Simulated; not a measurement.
# WSi₂N₄ monolayer from above and from the side

WSi₂N₄ monolayer; a = 2.890 Å in the plane. Cell and atoms were relaxed with PBE with D3(BJ) dispersion.

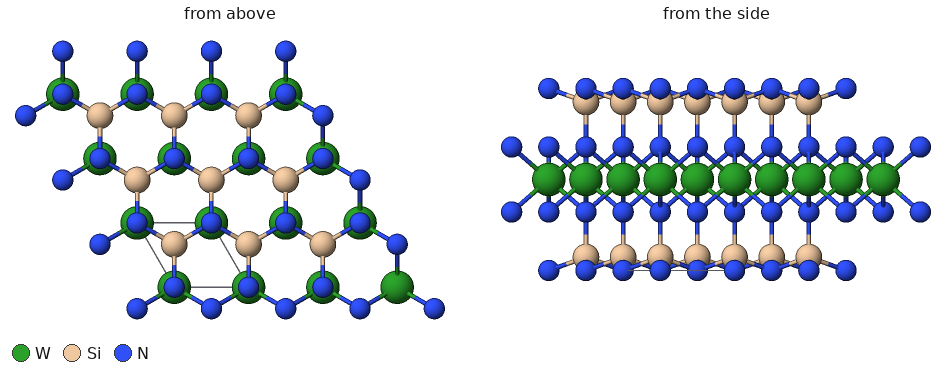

From bottom to top the planes hold N, Si, N, W, N, Si, N, and the layer measures 7.08 Å from the lowest to the highest nuclei. Each W has six N neighbours, 2.09 Å away, at the corners of a regular trigonal prism. Around each Si lie four N, at the corners of a tetrahedron, 1.75 Å away. Seen from above, the lower neighbours of W hide right under the upper ones, as in any trigonal prism that stands upright.

The run (cell relaxation, PBE-D3(BJ), Si2WN4, 7 atoms, k-mesh 12×12×1, cutoff 420 eV) took 52 s on 4 threads of Arm Neoverse V1, shared host.
